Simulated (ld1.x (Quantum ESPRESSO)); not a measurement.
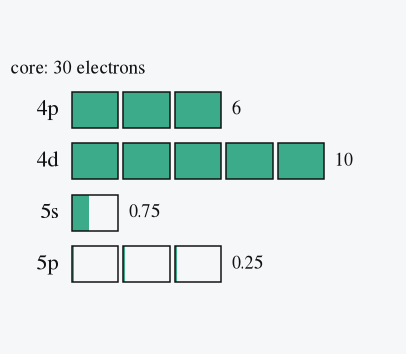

The valence shells of the reference configuration: a box for each of the 2l + 1 orbitals, shaded by the share of the shell that is filled, with the electron count at the right.

Pseudopotential generation: Ag (part 1 of 2)

Silver (Ag, Z = 47), core [Ar] 3d10 4s2, reference valence 4p6 4d10 5s0.75 5p0.25, valence charge 17. Computed at this level: PAW potential, LDA (PZ), scalar-relativistic, made with ld1.x (Quantum ESPRESSO) 7.5.

### The input
```
 &input
   title='Ag', zed=47., rel=1, dft='PZ', iswitch=3,
   config='[Kr] 4d10 5s0.75 5p0.25',
   nld=3, rlderiv=2.45, eminld=-6.0, emaxld=5.0, deld=0.02
 /
 &inputp
   pseudotype=3, lpaw=.true., tm=.true., lloc=-1, rcloc=1.15,
   nlcc=.true., new_core_ps=.true., rcore=0.75,
   which_augfun='BESSEL', rmatch_augfun=0.85,
   file_pseudopw='Ag.UPF', file_wfcaegen='ae.wfc', file_wfcncgen='nc.wfc', file_beta='beta', file_chi='chi', file_wfcusgen='us.wfc'
 /
6
5S  1  0   0.75   0.00  1.95  2.25  0.0
5S  1  0   0.00   1.40  1.95  2.25  0.0
4P  2  1   6.00   0.00  1.70  1.80  0.0
5P  3  1   0.25   0.00  1.70  1.80  0.0
4D  3  2  10.00   0.00  1.05  1.15  0.0
4D  3  2   0.00  -0.25  1.05  1.15  0.0
 &test
   configts(1)='4p6 4d10 5s0.75 5p0.25'
 /
```

### Input of the test run
```
 &input
   title='Ag', zed=47., rel=1, dft='PZ', iswitch=2,
   config='[Kr] 4d10 5s0.75 5p0.25'
 /
 &test
   file_pseudo='Ag.UPF', nconf=10,
   configts(1)='4p6 4d10 5s0.75 5p0.25',
   configts(2)='4p6 4d10 5s1 5p0',
   configts(3)='4p6 4d10 5s0 5p0',
   configts(4)='4p6 4d9 5s0 5p0',
   configts(5)='4p6 4d9 5s2 5p0',
   configts(6)='4p5 4d10 5s1 5p0',
   configts(7)='4p6 4d8 5s0 5p0',
   configts(8)='4p6 4d10 5s0.5 5p0',
   configts(9)='4p6 4d10 5s0.75 5p0.25', lsdts(9)=1,
   configts(10)='4p6 4d10 5s1 5p0', lsdts(10)=1
 /
```

Launched with:
```bash
ld1.x < Ag.in > Ag.out
```

### Output
```
     Program LD1 v.7.5
     --------------------------- All-electron run ----------------------------

     Ag
     scalar relativistic calculation

     atomic number is 47.00
     dft =PZ   lsd =0 sic =0 latt =0  beta=0.20 tr2=1.0E-14
     Exchange-correlation= PZ
                           (   1   1   0   0   0   0   0)
     mesh =1237 r(mesh) =  99.46963 a.u. xmin = -7.00 dx = 0.01250
     1 Ry =  13.60569312 eV, c = 137.03599908

     n l     nl                  e(Ry)          e(Ha)          e(eV)
     1 0     1S 1( 2.00)     -1859.4822      -929.7411    -25299.5445
     2 0     2S 1( 2.00)      -273.8834      -136.9417     -3726.3734
     2 1     2P 1( 6.00)      -245.8324      -122.9162     -3344.7200
     3 0     3S 1( 2.00)       -50.2074       -25.1037      -683.1069
     3 1     3P 1( 6.00)       -40.9938       -20.4969      -557.7490
     4 0     4S 1( 2.00)        -7.0279        -3.5139       -95.6191
     4 1     4P 1( 6.00)        -4.3520        -2.1760       -59.2123
     3 2     3D 1(10.00)       -26.4176       -13.2088      -359.4298
     4 2     4D 1(10.00)        -0.6024        -0.3012        -8.1958
     5 0     5S 1( 0.75)        -0.3750        -0.1875        -5.1021
     5 1     5P 1( 0.25)        -0.0863        -0.0431        -1.1740

     final scf error:  2.6E-15 reached in  28 iterations

     Etot =  -10622.193263 Ry,   -5311.096631 Ha, -144522.301829 eV

     Ekin =   11032.424563 Ry,    5516.212282 Ha,  150103.783008 eV
     Encl =  -25683.769705 Ry,  -12841.884853 Ha, -349445.488854 eV
     Eh   =    4317.361630 Ry,    2158.680815 Ha,   58740.697434 eV
     Exc  =    -288.209750 Ry,    -144.104875 Ha,   -3921.293417 eV

     normalization and overlap integrals

     s(1S/1S) =  1.000000  <r> =   0.0311  <r2> =    0.0013  r(max) =   0.0202
     s(2S/2S) =  1.000000  <r> =   0.1351  <r2> =    0.0215  r(max) =   0.1136
     s(2P/2P) =  1.000000  <r> =   0.1177  <r2> =    0.0169  r(max) =   0.0907
     s(3S/3S) =  1.000000  <r> =   0.3692  <r2> =    0.1559  r(max) =   0.3328
     s(3P/3P) =  1.000000  <r> =   0.3681  <r2> =    0.1574  r(max) =   0.3246
     s(4S/4S) =  1.000000  <r> =   0.9112  <r2> =    0.9422  r(max) =   0.8186
     s(4P/4P) =  1.000000  <r> =   1.0004  <r2> =    1.1496  r(max) =   0.8714
     s(3D/3D) =  1.000000  <r> =   0.3460  <r2> =    0.1427  r(max) =   0.2725
     s(4D/4D) =  1.000000  <r> =   1.4171  <r2> =    2.5006  r(max) =   1.0381
     s(5S/5S) =  1.000000  <r> =   3.0855  <r2> =   11.0753  r(max) =   2.4592
     s(5P/5P) =  1.000000  <r> =   4.9932  <r2> =   30.3238  r(max) =   3.6232

     ------------------------ End of All-electron run ------------------------

     --------------------- Generating PAW atomic setup --------------------

      Generating local potential from pseudized AE potential:
      Matching radius rcloc =   1.1500

      Local pseudo, rcloc= 1.162 Estimated cut-off energy=    18.73 Ry

      Computing core charge for nlcc:

       r > 0.75 : true rho core
      Core charge pseudized with two Bessel functions
      Integrated core pseudo-charge :   8.70
      Wfc-us  5S rcutus= 2.225  Estimated cut-off energy=     8.65 Ry
      Wfc-us  5S rcutus= 2.225  Estimated cut-off energy=    11.42 Ry
      Wfc-us  4P rcutus= 1.822  Estimated cut-off energy=    26.28 Ry
      Wfc-us  5P rcutus= 1.822  Estimated cut-off energy=    49.19 Ry
      Wfc-us  4D rcutus= 1.162  Estimated cut-off energy=    83.21 Ry
      Wfc-us  4D rcutus= 1.162  Estimated cut-off energy=    83.96 Ry

     Required augmentation: BESSEL   radius:    0.850000
     Suggested rho cutoff for augmentation: 134.06 Ry

     Estimated PAW energy = -480.557044 Ryd

     The PAW screened D coefficients
     0.71506     0.94007     0.00000     0.00000     0.00000     0.00000
     0.94007     1.24521     0.00000     0.00000     0.00000     0.00000
     0.00000     0.00000    -0.62464     1.73240     0.00000     0.00000
     0.00000     0.00000     1.73240     0.94853     0.00000     0.00000
     0.00000     0.00000     0.00000     0.00000     0.46706     0.36380
     0.00000     0.00000     0.00000     0.00000     0.36380     0.28356

     The PAW descreened D coefficients (US)
    -0.59687    -0.90831     0.00000     0.00000     0.00000     0.00000
    -0.90831    -1.30503     0.00000     0.00000     0.00000     0.00000
     0.00000     0.00000    12.56846    -2.45647     0.00000     0.00000
     0.00000     0.00000    -2.45647    -2.70250     0.00000     0.00000
     0.00000     0.00000     0.00000     0.00000     0.31886     0.26018
     0.00000     0.00000     0.00000     0.00000     0.26018     0.21222

     ------------------- End of pseudopotential generation -------------------

     --------------------------- All-electron run ----------------------------

     Ag
     scalar relativistic calculation

     atomic number is 47.00
     dft = SLA  PZ   NOGX NOGC   lsd =0 sic =0 latt =0  beta=0.20 tr2=1.0E-14
     Exchange-correlation=  SLA  PZ   NOGX NOGC
                           (   1   1   0   0   0   0   0)
     mesh =1237 r(mesh) =  99.46963 a.u. xmin = -7.00 dx = 0.01250
     1 Ry =  13.60569312 eV, c = 137.03599908

     n l     nl                  e(Ry)          e(Ha)          e(eV)
     1 0     1S 1( 2.00)     -1859.4822      -929.7411    -25299.5445
     2 0     2S 1( 2.00)      -273.8834      -136.9417     -3726.3734
     2 1     2P 1( 6.00)      -245.8324      -122.9162     -3344.7200
     3 0     3S 1( 2.00)       -50.2074       -25.1037      -683.1069
     3 1     3P 1( 6.00)       -40.9938       -20.4969      -557.7490
     4 0     4S 1( 2.00)        -7.0279        -3.5139       -95.6191
     4 1     4P 1( 6.00)        -4.3520        -2.1760       -59.2123
     3 2     3D 1(10.00)       -26.4176       -13.2088      -359.4298
     4 2     4D 1(10.00)        -0.6024        -0.3012        -8.1958
     5 0     5S 1( 0.75)        -0.3750        -0.1875        -5.1021
     5 1     5P 1( 0.25)        -0.0863        -0.0431        -1.1740

     final scf error:  2.6E-15 reached in  28 iterations

     Etot =  -10622.193263 Ry,   -5311.096631 Ha, -144522.301829 eV

     Ekin =   11032.424563 Ry,    5516.212282 Ha,  150103.783008 eV
     Encl =  -25683.769705 Ry,  -12841.884853 Ha, -349445.488854 eV
     Eh   =    4317.361630 Ry,    2158.680815 Ha,   58740.697434 eV
     Exc  =    -288.209750 Ry,    -144.104875 Ha,   -3921.293417 eV

     normalization and overlap integrals

     s(1S/1S) =  1.000000  <r> =   0.0311  <r2> =    0.0013  r(max) =   0.0202
     s(2S/2S) =  1.000000  <r> =   0.1351  <r2> =    0.0215  r(max) =   0.1136
     s(2P/2P) =  1.000000  <r> =   0.1177  <r2> =    0.0169  r(max) =   0.0907
     s(3S/3S) =  1.000000  <r> =   0.3692  <r2> =    0.1559  r(max) =   0.3328
     s(3P/3P) =  1.000000  <r> =   0.3681  <r2> =    0.1574  r(max) =   0.3246
     s(4S/4S) =  1.000000  <r> =   0.9112  <r2> =    0.9422  r(max) =   0.8186
     s(4P/4P) =  1.000000  <r> =   1.0004  <r2> =    1.1496  r(max) =   0.8714
     s(3D/3D) =  1.000000  <r> =   0.3460  <r2> =    0.1427  r(max) =   0.2725
     s(4D/4D) =  1.000000  <r> =   1.4171  <r2> =    2.5006  r(max) =   1.0381
     s(5S/5S) =  1.000000  <r> =   3.0855  <r2> =   11.0753  r(max) =   2.4592
     s(5P/5P) =  1.000000  <r> =   4.9932  <r2> =   30.3238  r(max) =   3.6232

     ------------------------ End of All-electron run ------------------------

     Computing logarithmic derivative in   2.44397
     Computing logarithmic derivative in   2.44397
     Computing the partial wave expansion
     R is outside the sphere for l=    0 j= 0.00
     R is outside the sphere for l=    0 j= 0.00
     R is outside the sphere for l=    1 j= 0.00
     R is outside the sphere for l=    1 j= 0.00
     R is outside the sphere for l=    2 j= 0.00
     R is outside the sphere for l=    2 j= 0.00

     ---------------------- Testing the pseudopotential ----------------------

     Ag
     scalar relativistic calculation

     atomic number is 47.00   valence charge is 17.00
     dft = SLA  PZ   NOGX NOGC   lsd =0 sic =0 latt =0  beta=0.20 tr2=1.0E-14
     mesh =1237 r(mesh) =  99.46963 xmin = -7.00 dx = 0.01250

     n l     nl             e AE (Ry)        e PS (Ry)    De AE-PS (Ry)
     2 1     4P   1( 6.00)       -4.35202       -4.35202        0.00000
     3 2     4D   1(10.00)       -0.60238       -0.60239        0.00001
     1 0     5S   1( 0.75)       -0.37500       -0.37500        0.00001
     3 1     5P   1( 0.25)       -0.08629       -0.08629        0.00000

     eps = 4.6E-16  iter =  8

     Etot =  -10622.193263 Ry,   -5311.096631 Ha, -144522.301829 eV
     Etotps =  -480.557044 Ry,    -240.278522 Ha,   -6538.311666 eV

     Ekin =     327.258619 Ry,     163.629310 Ha,    4452.580349 eV
     Encl =    -717.699550 Ry,    -358.849775 Ha,   -9764.799835 eV
     Ehrt =     198.093658 Ry,      99.046829 Ha,    2695.201515 eV
     Ecxc =    -288.209771 Ry,    -144.104885 Ha,   -3921.293694 eV
     (Ecc =     -22.168901 Ry,     -11.084450 Ha,    -301.623259 eV)

     ---------------------- End of pseudopotential test ----------------------
```

### Output of the test run (extracts)
```
     ---------------------- Testing the pseudopotential ----------------------

     Ag
     scalar relativistic calculation

     atomic number is 47.00   valence charge is 17.00
     dft =SLA  PZ   NOGX NOGC   lsd =0 sic =0 latt =0  beta=0.20 tr2=1.0E-14
     mesh =1237 r(mesh) =  99.46963 xmin = -7.00 dx = 0.01250

     n l     nl             e AE (Ry)        e PS (Ry)    De AE-PS (Ry)
     2 1     4P   1( 6.00)       -4.35202       -4.35202        0.00000
     3 2     4D   1(10.00)       -0.60238       -0.60239        0.00001
     1 0     5S   1( 0.75)       -0.37500       -0.37500        0.00001
     3 1     5P   1( 0.25)       -0.08629       -0.08629        0.00000

     eps = 4.7E-16  iter =  8

     Etot =  -10622.193263 Ry,   -5311.096632 Ha, -144522.301830 eV
     Etotps =  -480.557044 Ry,    -240.278522 Ha,   -6538.311666 eV

     Ekin =     327.258619 Ry,     163.629310 Ha,    4452.580349 eV
     Encl =    -717.699550 Ry,    -358.849775 Ha,   -9764.799835 eV
     Ehrt =     198.093658 Ry,      99.046829 Ha,    2695.201515 eV
     Ecxc =    -288.209771 Ry,    -144.104885 Ha,   -3921.293694 eV
     (Ecc =     -22.168901 Ry,     -11.084450 Ha,    -301.623259 eV)

     ---------------------- End of pseudopotential test ----------------------

     ---------------------- Testing the pseudopotential ----------------------

     Ag
     scalar relativistic calculation

     atomic number is 47.00   valence charge is 17.00
     dft =SLA  PZ   NOGX NOGC   lsd =0 sic =0 latt =0  beta=0.20 tr2=1.0E-14
     mesh =1237 r(mesh) =  99.46963 xmin = -7.00 dx = 0.01250

     n l     nl             e AE (Ry)        e PS (Ry)    De AE-PS (Ry)
     2 1     4P   1( 6.00)       -4.31196       -4.31197        0.00001
     3 2     4D   1(10.00)       -0.56314       -0.56313       -0.00001
     1 0     5S   1( 1.00)       -0.34689       -0.34696        0.00007
     3 1     5P   1( 0.00)       -0.06218       -0.06215       -0.00003

     eps = 2.1E-15  iter = 13

     Etot =  -10622.264787 Ry,   -5311.132394 Ha, -144523.274964 eV
     Etotps =  -480.628613 Ry,    -240.314306 Ha,   -6539.285414 eV
     dEtot_ae =      -0.071524 Ry
     dEtot_ps =      -0.071569 Ry,   Delta E=       0.000045 Ry

     Ekin =     327.292673 Ry,     163.646337 Ha,    4453.043672 eV
     Encl =    -718.439568 Ry,    -359.219784 Ha,   -9774.868295 eV
     Ehrt =     198.766114 Ry,      99.383057 Ha,    2704.350755 eV
     Ecxc =    -288.247832 Ry,    -144.123916 Ha,   -3921.811546 eV
     (Ecc =     -22.168901 Ry,     -11.084450 Ha,    -301.623259 eV)

     ---------------------- End of pseudopotential test ----------------------

     ---------------------- Testing the pseudopotential ----------------------

     Ag
     scalar relativistic calculation

     atomic number is 47.00   valence charge is 17.00
     dft =SLA  PZ   NOGX NOGC   lsd =0 sic =0 latt =0  beta=0.20 tr2=1.0E-14
     mesh =1237 r(mesh) =  99.46963 xmin = -7.00 dx = 0.01250

     n l     nl             e AE (Ry)        e PS (Ry)    De AE-PS (Ry)
     2 1     4P   1( 6.00)       -4.92331       -4.92348        0.00017
     3 2     4D   1(10.00)       -1.17004       -1.17002       -0.00002
     1 0     5S   1( 0.00)       -0.85449       -0.85408       -0.00042
     3 1     5P   1( 0.00)       -0.47182       -0.47188        0.00006

     eps = 7.4E-15  iter = 11

     Etot =  -10621.669280 Ry,   -5310.834640 Ha, -144515.172680 eV
     Etotps =  -480.033003 Ry,    -240.016502 Ha,   -6531.181734 eV
     dEtot_ae =       0.523983 Ry
     dEtot_ps =       0.524040 Ry,   Delta E=      -0.000057 Ry

     Ekin =     326.832690 Ry,     163.416345 Ha,    4446.785276 eV
     Encl =    -707.647525 Ry,    -353.823762 Ha,   -9628.035062 eV
     Ehrt =     188.667591 Ry,      94.333795 Ha,    2566.953345 eV
     Ecxc =    -287.885759 Ry,    -143.942880 Ha,   -3916.885292 eV
     (Ecc =     -22.168901 Ry,     -11.084450 Ha,    -301.623259 eV)

     ---------------------- End of pseudopotential test ----------------------

     ---------------------- Testing the pseudopotential ----------------------

     Ag
     scalar relativistic calculation

     atomic number is 47.00   valence charge is 17.00
     dft =SLA  PZ   NOGX NOGC   lsd =0 sic =0 latt =0  beta=0.20 tr2=1.0E-14
     mesh =1237 r(mesh) =  99.46963 xmin = -7.00 dx = 0.01250

     n l     nl             e AE (Ry)        e PS (Ry)    De AE-PS (Ry)
     2 1     4P   1( 6.00)       -5.96095       -5.95767       -0.00328
     3 2     4D   1( 9.00)       -2.14230       -2.14061       -0.00170
     1 0     5S   1( 0.00)       -1.55325       -1.55210       -0.00115
     3 1     5P   1( 0.00)       -1.06460       -1.06691        0.00231

     eps = 7.2E-16  iter = 15

     Etot =  -10620.024170 Ry,   -5310.012085 Ha, -144492.789810 eV
     Etotps =  -478.388465 Ry,    -239.194232 Ha,   -6508.806648 eV
     dEtot_ae =       2.169093 Ry
     dEtot_ps =       2.168579 Ry,   Delta E=       0.000515 Ry

     Ekin =     326.407031 Ry,     163.203515 Ha,    4440.993893 eV
     Encl =    -690.829198 Ry,    -345.414599 Ha,   -9399.210073 eV
     Ehrt =     172.961127 Ry,      86.480564 Ha,    2353.256020 eV
     Ecxc =    -286.927425 Ry,    -143.463712 Ha,   -3903.846488 eV
     (Ecc =     -22.168901 Ry,     -11.084450 Ha,    -301.623259 eV)

     ---------------------- End of pseudopotential test ----------------------

     ---------------------- Testing the pseudopotential ----------------------

     Ag
     scalar relativistic calculation

     atomic number is 47.00   valence charge is 17.00
     dft =SLA  PZ   NOGX NOGC   lsd =0 sic =0 latt =0  beta=0.20 tr2=1.0E-14
     mesh =1237 r(mesh) =  99.46963 xmin = -7.00 dx = 0.01250

     n l     nl             e AE (Ry)        e PS (Ry)    De AE-PS (Ry)
     2 1     4P   1( 6.00)       -4.59955       -4.59707       -0.00249
     3 2     4D   1( 9.00)       -0.79894       -0.79789       -0.00105
     1 0     5S   1( 2.00)       -0.42930       -0.42962        0.00033
     3 1     5P   1( 0.00)       -0.10106       -0.10115        0.00008

     eps = 8.9E-15  iter = 19

     Etot =  -10621.973687 Ry,   -5310.986843 Ha, -144519.314345 eV
     Etotps =  -480.338377 Ry,    -240.169188 Ha,   -6535.336547 eV
     dEtot_ae =       0.219576 Ry
     dEtot_ps =       0.218667 Ry,   Delta E=       0.000909 Ry

     Ekin =     327.631843 Ry,     163.815922 Ha,    4457.658314 eV
     Encl =    -714.725155 Ry,    -357.362577 Ha,   -9724.331123 eV
     Ehrt =     194.574908 Ry,      97.287454 Ha,    2647.326484 eV
     Ecxc =    -287.819973 Ry,    -143.909986 Ha,   -3915.990222 eV
     (Ecc =     -22.168901 Ry,     -11.084450 Ha,    -301.623259 eV)

     ---------------------- End of pseudopotential test ----------------------

     ---------------------- Testing the pseudopotential ----------------------

     Ag
     scalar relativistic calculation

     atomic number is 47.00   valence charge is 17.00
     dft =SLA  PZ   NOGX NOGC   lsd =0 sic =0 latt =0  beta=0.20 tr2=1.0E-14
     mesh =1237 r(mesh) =  99.46963 xmin = -7.00 dx = 0.01250

     n l     nl             e AE (Ry)        e PS (Ry)    De AE-PS (Ry)
     2 1     4P   1( 5.00)       -5.33194       -5.32512       -0.00682  !
     3 2     4D   1(10.00)       -1.49389       -1.49105       -0.00284
     1 0     5S   1( 1.00)       -0.97509       -0.97508       -0.00001
     3 1     5P   1( 0.00)       -0.55751       -0.55905        0.00153

     eps = 9.3E-16  iter = 15

     Etot =  -10617.461599 Ry,   -5308.730800 Ha, -144457.924265 eV
     Etotps =  -475.825850 Ry,    -237.912925 Ha,   -6473.940496 eV
     dEtot_ae =       4.731664 Ry
     dEtot_ps =       4.731194 Ry,   Delta E=       0.000470 Ry

     Ekin =     323.218286 Ry,     161.609143 Ha,    4397.608811 eV
     Encl =    -694.927200 Ry,    -347.463600 Ha,   -9454.966229 eV
     Ehrt =     183.016827 Ry,      91.508414 Ha,    2490.070790 eV
     Ecxc =    -287.133763 Ry,    -143.566882 Ha,   -3906.653868 eV
     (Ecc =     -22.168901 Ry,     -11.084450 Ha,    -301.623259 eV)

     ---------------------- End of pseudopotential test ----------------------

     ---------------------- Testing the pseudopotential ----------------------

     Ag
     scalar relativistic calculation

     atomic number is 47.00   valence charge is 17.00
     dft =SLA  PZ   NOGX NOGC   lsd =0 sic =0 latt =0  beta=0.20 tr2=1.0E-14
     mesh =1237 r(mesh) =  99.46963 xmin = -7.00 dx = 0.01250

     n l     nl             e AE (Ry)        e PS (Ry)    De AE-PS (Ry)
     2 1     4P   1( 6.00)       -7.12369       -7.11279       -0.01090  !
     3 2     4D   1( 8.00)       -3.23155       -3.22502       -0.00653  !
     1 0     5S   1( 0.00)       -2.33385       -2.33031       -0.00354
     3 1     5P   1( 0.00)       -1.75179       -1.76227        0.01048  !

     eps = 7.5E-15  iter = 15

     Etot =  -10617.346336 Ry,   -5308.673168 Ha, -144456.356023 eV
     Etotps =  -475.714196 Ry,    -237.857098 Ha,   -6472.421364 eV
     dEtot_ae =       4.846927 Ry
     dEtot_ps =       4.842848 Ry,   Delta E=       0.004079 Ry

     Ekin =     325.560230 Ry,     162.780115 Ha,    4429.472580 eV
     Encl =    -671.955654 Ry,    -335.977827 Ha,   -9142.422419 eV
     Ehrt =     156.486641 Ry,      78.243321 Ha,    2129.109218 eV
     Ecxc =    -285.805413 Ry,    -142.902707 Ha,   -3888.580742 eV
     (Ecc =     -22.168901 Ry,     -11.084450 Ha,    -301.623259 eV)

     ---------------------- End of pseudopotential test ----------------------
```

(Continued in part 2.) Outcome of the run: generated, but the overlap operator is not positive, so unusable.

Time and hardware: the calculation behind this needed 2.6 s (wall time) on one thread (processor not recorded).
